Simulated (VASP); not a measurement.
**Single-point calculation, with input and output: NaF**

NaF (P4/mmm, 2 atoms in the cell), computed with DFT, plane waves, PAW, settings varied from a PBE run (VASP 6.6.1).

The structure was built on a prototype by a generator. The geometry comes from this level: r2SCAN (a point of a series of strains).

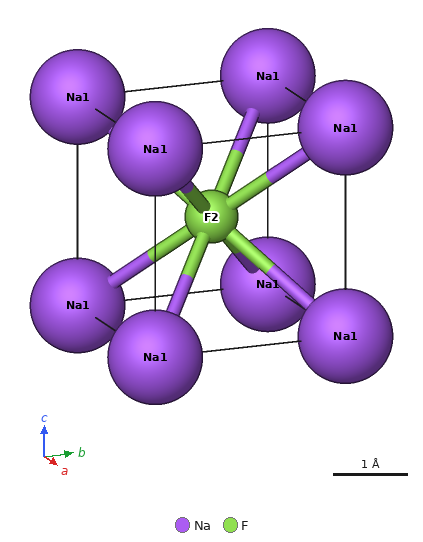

Figure 1. The structure as given in the input (ball-and-stick view of the cell of the calculation, seen slightly off an axis; atoms are numbered from 1 in the order of the input).

INCAR:
```
ENCUT = 520.000000
SIGMA = 0.020000
EDIFF = 1.00e-07
GGA = PE
IBRION = -1
ISIF = 2
ISMEAR = -1
NBANDS = 14
NSW = 0
LASPH = .TRUE.
LCHARG = .FALSE.
LWAVE = .FALSE.
LREAL = .FALSE.
PREC = Low
ISPIN = 2
MAGMOM = 0.5 0.5
NELECT = 15
NELM = 75
```

KPOINTS:
```
KPOINTS created by Atomic Simulation Environment
0
Gamma
10 10 10
0 0 0
```

POSCAR:
```
Na F
 1.0000000000000000
     2.7934852185999999    0.0000000000000000    0.0000000000000000
     0.0000000000000000    2.7934852185999999    0.0000000000000000
     0.0000000000000000    0.0000000000000000    2.9454508144000000
 Na  F
   1   1
Cartesian
  0.0000000000000000  0.0000000000000000  0.0000000000000000
  1.3967426092999999  1.3967426092999999  1.4727254072000000
```

Command:
```bash
mpirun -np 1 vasp_std
```

OSZICAR:
```
N       E                     dE             d eps       ncg     rms          rms(c)
DAV:   1     0.121992867669E+03    0.12199E+03   -0.83067E+03  7184   0.137E+03
DAV:   2     0.400947326628E+01   -0.11798E+03   -0.10931E+03  7926   0.364E+02
DAV:   3    -0.150770890990E+01   -0.55172E+01   -0.54993E+01  8262   0.712E+01
DAV:   4    -0.154926559139E+01   -0.41557E-01   -0.41554E-01  8022   0.665E+00
DAV:   5    -0.154964093685E+01   -0.37535E-03   -0.37534E-03  8532   0.629E-01    0.861E+00
DAV:   6    -0.730881179040E+00    0.81876E+00   -0.41778E+00  7458   0.198E+01    0.257E+00
DAV:   7    -0.708908298941E+00    0.21973E-01   -0.10044E-01  7428   0.368E+00    0.103E+00
DAV:   8    -0.685382435423E+00    0.23526E-01   -0.17712E-02  8288   0.244E+00    0.586E-01
DAV:   9    -0.681458852112E+00    0.39236E-02   -0.52971E-03  8252   0.185E+00    0.119E-01
DAV:  10    -0.681479756282E+00   -0.20904E-04   -0.54855E-04  7788   0.228E-01    0.541E-02
DAV:  11    -0.681495933873E+00   -0.16178E-04   -0.18701E-04  8202   0.145E-01    0.416E-02
DAV:  12    -0.681480737506E+00    0.15196E-04   -0.40786E-05  8046   0.727E-02    0.107E-02
DAV:  13    -0.681480151485E+00    0.58602E-06   -0.54667E-06  7830   0.248E-02    0.116E-03
DAV:  14    -0.681480098359E+00    0.53126E-07   -0.12395E-07  8450   0.524E-03
   1 F= -.68148010E+00 E0= -.68114741E+00  d E =-.665380E-03  mag=    -0.0000
```

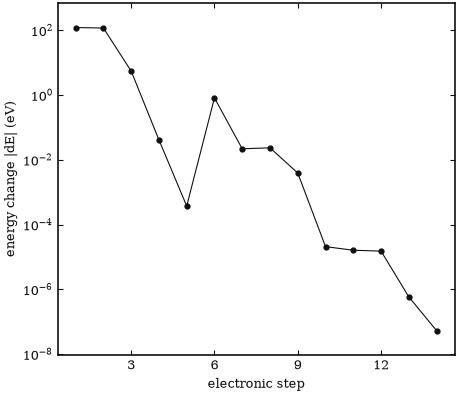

Figure 2. Convergence of the self-consistent field: energy change |dE| against the electronic step. It takes 14 electronic steps. The density is held fixed in the first few steps, and dE rises again when its update begins.

Parts of OUTCAR:
```
k-points           NKPTS =    126   k-points in BZ     NKDIM =    126   number of bands    NBANDS=     14

   NELECT =      15.0000    total number of electrons

   dimension x,y,z NGX =    16 NGY =   16 NGZ =   16
   dimension x,y,z NGXF=    16 NGYF=   16 NGZF=   18

  energy-cutoff  :      520.00
  volume of cell :       22.99
      direct lattice vectors                 reciprocal lattice vectors
     2.793485219  0.000000000  0.000000000     0.357975762  0.000000000  0.000000000
     0.000000000  2.793485219  0.000000000     0.000000000  0.357975762  0.000000000
     0.000000000  0.000000000  2.945450814     0.000000000  0.000000000  0.339506603

 k-points in reciprocal lattice and weights: KPOINTS created by Atomic Simulation Env
   0.00000000  0.00000000  0.00000000       0.001
   0.10000000  0.00000000  0.00000000       0.004
   0.20000000  0.00000000  0.00000000       0.004
   0.30000000  0.00000000  0.00000000       0.004
   0.40000000  0.00000000  0.00000000       0.004
   0.50000000  0.00000000  0.00000000       0.002
   0.10000000  0.10000000  0.00000000       0.004
   0.20000000  0.10000000  0.00000000       0.008
   0.30000000  0.10000000  0.00000000       0.008
   0.40000000  0.10000000  0.00000000       0.008
   0.50000000  0.10000000  0.00000000       0.004
   0.20000000  0.20000000  0.00000000       0.004
   0.30000000  0.20000000  0.00000000       0.008
   0.40000000  0.20000000  0.00000000       0.008
   0.50000000  0.20000000  0.00000000       0.004
   0.30000000  0.30000000  0.00000000       0.004
   0.40000000  0.30000000  0.00000000       0.008
   0.50000000  0.30000000  0.00000000       0.004
   0.40000000  0.40000000  0.00000000       0.004
   0.50000000  0.40000000  0.00000000       0.004
   0.50000000  0.50000000  0.00000000       0.001
   0.00000000  0.00000000  0.10000000       0.002
   0.10000000  0.00000000  0.10000000       0.008
   0.20000000  0.00000000  0.10000000       0.008
   0.30000000  0.00000000  0.10000000       0.008
   0.40000000  0.00000000  0.10000000       0.008
   0.50000000  0.00000000  0.10000000       0.004
   0.10000000  0.10000000  0.10000000       0.008
   0.20000000  0.10000000  0.10000000       0.016
   0.30000000  0.10000000  0.10000000       0.016
   0.40000000  0.10000000  0.10000000       0.016
   0.50000000  0.10000000  0.10000000       0.008
   0.20000000  0.20000000  0.10000000       0.008
   0.30000000  0.20000000  0.10000000       0.016
   0.40000000  0.20000000  0.10000000       0.016
   0.50000000  0.20000000  0.10000000       0.008
   0.30000000  0.30000000  0.10000000       0.008
   0.40000000  0.30000000  0.10000000       0.016
   0.50000000  0.30000000  0.10000000       0.008
   0.40000000  0.40000000  0.10000000       0.008
   0.50000000  0.40000000  0.10000000       0.008
   0.50000000  0.50000000  0.10000000       0.002
   0.00000000  0.00000000  0.20000000       0.002
   0.10000000  0.00000000  0.20000000       0.008
   0.20000000  0.00000000  0.20000000       0.008
   0.30000000  0.00000000  0.20000000       0.008
   0.40000000  0.00000000  0.20000000       0.008
   0.50000000  0.00000000  0.20000000       0.004
   0.10000000  0.10000000  0.20000000       0.008
   0.20000000  0.10000000  0.20000000       0.016
   0.30000000  0.10000000  0.20000000       0.016
   0.40000000  0.10000000  0.20000000       0.016
   0.50000000  0.10000000  0.20000000       0.008
   0.20000000  0.20000000  0.20000000       0.008
   0.30000000  0.20000000  0.20000000       0.016
   0.40000000  0.20000000  0.20000000       0.016
   0.50000000  0.20000000  0.20000000       0.008
   0.30000000  0.30000000  0.20000000       0.008
   0.40000000  0.30000000  0.20000000       0.016
   0.50000000  0.30000000  0.20000000       0.008
   0.40000000  0.40000000  0.20000000       0.008
   0.50000000  0.40000000  0.20000000       0.008
   0.50000000  0.50000000  0.20000000       0.002
   0.00000000  0.00000000  0.30000000       0.002
   0.10000000  0.00000000  0.30000000       0.008
   0.20000000  0.00000000  0.30000000       0.008
   0.30000000  0.00000000  0.30000000       0.008
   0.40000000  0.00000000  0.30000000       0.008
   0.50000000  0.00000000  0.30000000       0.004
   0.10000000  0.10000000  0.30000000       0.008
   0.20000000  0.10000000  0.30000000       0.016
   0.30000000  0.10000000  0.30000000       0.016
   0.40000000  0.10000000  0.30000000       0.016
   0.50000000  0.10000000  0.30000000       0.008
   0.20000000  0.20000000  0.30000000       0.008
   0.30000000  0.20000000  0.30000000       0.016
   0.40000000  0.20000000  0.30000000       0.016
   0.50000000  0.20000000  0.30000000       0.008
   0.30000000  0.30000000  0.30000000       0.008
   0.40000000  0.30000000  0.30000000       0.016
   0.50000000  0.30000000  0.30000000       0.008
   0.40000000  0.40000000  0.30000000       0.008
   0.50000000  0.40000000  0.30000000       0.008
   0.50000000  0.50000000  0.30000000       0.002
   0.00000000  0.00000000  0.40000000       0.002
   0.10000000  0.00000000  0.40000000       0.008
   0.20000000  0.00000000  0.40000000       0.008
   0.30000000  0.00000000  0.40000000       0.008
   0.40000000  0.00000000  0.40000000       0.008
   0.50000000  0.00000000  0.40000000       0.004
   0.10000000  0.10000000  0.40000000       0.008
   0.20000000  0.10000000  0.40000000       0.016
   0.30000000  0.10000000  0.40000000       0.016
   0.40000000  0.10000000  0.40000000       0.016
   0.50000000  0.10000000  0.40000000       0.008
   0.20000000  0.20000000  0.40000000       0.008
   0.30000000  0.20000000  0.40000000       0.016
   0.40000000  0.20000000  0.40000000       0.016
   0.50000000  0.20000000  0.40000000       0.008
   0.30000000  0.30000000  0.40000000       0.008
   0.40000000  0.30000000  0.40000000       0.016
   0.50000000  0.30000000  0.40000000       0.008
   0.40000000  0.40000000  0.40000000       0.008
   0.50000000  0.40000000  0.40000000       0.008
   0.50000000  0.50000000  0.40000000       0.002
   0.00000000  0.00000000  0.50000000       0.001
   0.10000000  0.00000000  0.50000000       0.004
   0.20000000  0.00000000  0.50000000       0.004
   0.30000000  0.00000000  0.50000000       0.004
   0.40000000  0.00000000  0.50000000       0.004
   0.50000000  0.00000000  0.50000000       0.002
   0.10000000  0.10000000  0.50000000       0.004
   0.20000000  0.10000000  0.50000000       0.008
   0.30000000  0.10000000  0.50000000       0.008
   0.40000000  0.10000000  0.50000000       0.008
   0.50000000  0.10000000  0.50000000       0.004
   0.20000000  0.20000000  0.50000000       0.004
   0.30000000  0.20000000  0.50000000       0.008
   0.40000000  0.20000000  0.50000000       0.008
   0.50000000  0.20000000  0.50000000       0.004
   0.30000000  0.30000000  0.50000000       0.004
   0.40000000  0.30000000  0.50000000       0.008
   0.50000000  0.30000000  0.50000000       0.004
   0.40000000  0.40000000  0.50000000       0.004
   0.50000000  0.40000000  0.50000000       0.004
   0.50000000  0.50000000  0.50000000       0.001

 E-fermi :   8.7227

 k-point     1 :       0.0000    0.0000    0.0000
  band No.  band energies     occupation
      1     -21.0345      1.00000
      2     -20.9735      1.00000
      3     -20.9735      1.00000
      4     -20.8797      1.00000
      5      -1.6034      1.00000
      6      -1.2915      1.00000
      7      -1.2915      1.00000
      8       3.5533      1.00000
      9      12.6277      0.00000
     10      13.6063      0.00000
     11      20.1739      0.00000
     12      21.7770      0.00000
     13      21.7770      0.00000
     14      28.2368      0.00000

 k-point     2 :       0.1000    0.0000    0.0000
  band No.  band energies     occupation
      1     -21.1669      1.00000
      2     -21.0311      1.00000
      3     -20.9705      1.00000
      4     -20.6805      1.00000
      5      -1.6309      1.00000
      6      -1.5875      1.00000
      7      -1.2766      1.00000
      8       3.9338      1.00000
      9      12.7443      0.00000
     10      13.5419      0.00000
     11      20.1461      0.00000
     12      21.7599      0.00000
     13      22.0391      0.00000
     14      26.9547      0.00000

 k-point     3 :       0.2000    0.0000    0.0000
  band No.  band energies     occupation
      1     -21.3805      1.00000
      2     -21.0221      1.00000
      3     -20.9626      1.00000
      4     -20.4502      1.00000
      5      -2.3792      1.00000
      6      -1.5455      1.00000
      7      -1.2373      1.00000
      8       4.8562      1.00000
      9      12.6250      0.00000
     10      13.7169      0.00000
     11      20.0694      0.00000
     12      21.7194      0.00000
     13      22.9628      0.00000
     14      25.1455      0.00000

 k-point     4 :       0.3000    0.0000    0.0000
  band No.  band energies     occupation
      1     -21.5573      1.00000
      2     -21.0109      1.00000
      3     -20.9528      1.00000
      4     -20.2497      1.00000
      5      -3.1451      1.00000
      6      -1.4928      1.00000
      7      -1.1881      1.00000
      8       6.0427      1.00000
      9      11.7555      0.00000
     10      14.5737      0.00000
     11      19.9641      0.00000
     12      21.6837      0.00000
     13      22.3675      0.00000
     14      23.7345      0.00000

 k-point     5 :       0.4000    0.0000    0.0000
  band No.  band energies     occupation
      1     -21.6750      1.00000
      2     -21.0019      1.00000
      3     -20.9449      1.00000
      4     -20.1097      1.00000
      5      -3.6891      1.00000
      6      -1.4494      1.00000
      7      -1.1477      1.00000
      8       7.3347      1.00000
      9      10.5444      0.00000
     10      15.8296      0.00000
     11      19.8659      0.00000
     12      19.9737      0.00000
     13      21.6784      0.00000
     14      22.8719      0.00000

 [... the levels of 120 k-points are left out ...]

 k-point   126 :       0.5000    0.5000    0.5000
  band No.  band energies     occupation
      1     -21.1982      1.00000
      2     -21.1982      1.00000
      3     -21.1447      1.00000
      4     -20.1219      1.00000
      5      -2.8020      1.00000
      6      -2.8020      1.00000
      7      -2.6235      1.00000
      8      11.6915      0.00000
      9      11.7368      0.00000
     10      11.7368      0.00000
     11      16.2306      0.00000
     12      17.2293      0.00000
     13      17.2293      0.00000
     14      20.5426      0.00000

  Total       13.3683652     13.3683652     13.5368637      0.0000000     -0.0000000      0.0000000
  in kB      931.8464488    931.8464488    943.5916933      0.0000000     -0.0000000      0.0000000
  external PRESSURE =     935.7615303 kB  Pullay stress =       0.0000000 kB

 POSITION                                       TOTAL-FORCE (eV/Angst)
 -----------------------------------------------------------------------------------
      0.00000      0.00000      0.00000         0.000000      0.000000      0.000000
      1.39674      1.39674      1.47273         0.000000      0.000000      0.000000
 -----------------------------------------------------------------------------------
    total drift:                                0.000000      0.000000      0.000000

  FREE ENERGIE OF THE ION-ELECTRON SYSTEM (eV)
  ---------------------------------------------------
  free  energy   TOTEN  =        -0.6814800984 eV

  energy  without entropy=       -0.6808147188  energy(sigma->0) =       -0.68114741
```

Results in brief:

- outcome: converged
- space group (tolerance 0.01 Å): P4/mmm (123)
- electrons treated: 15
- free energy: −0.6815 eV
- Fermi energy: 8.723 eV
- pressure: 93.58 GPa
- largest force (length of the vector): under 0.001 eV/Å
- hardware: 1 CPU thread, shared host
- wall time: 18 s
- peak memory: 0.15 GiB

Settings chosen away from the usual ones: PREC = Low; ISPIN = 2; MAGMOM = 0.5 0.5; NELECT changed by +1 from the neutral count; NELM = 75. These settings are looser than, or depart from, a standard set-up, so the numbers are not reference values for this system.

Hardware used: one MPI rank of Intel Xeon Platinum 8488C. The machine was shared with other jobs.
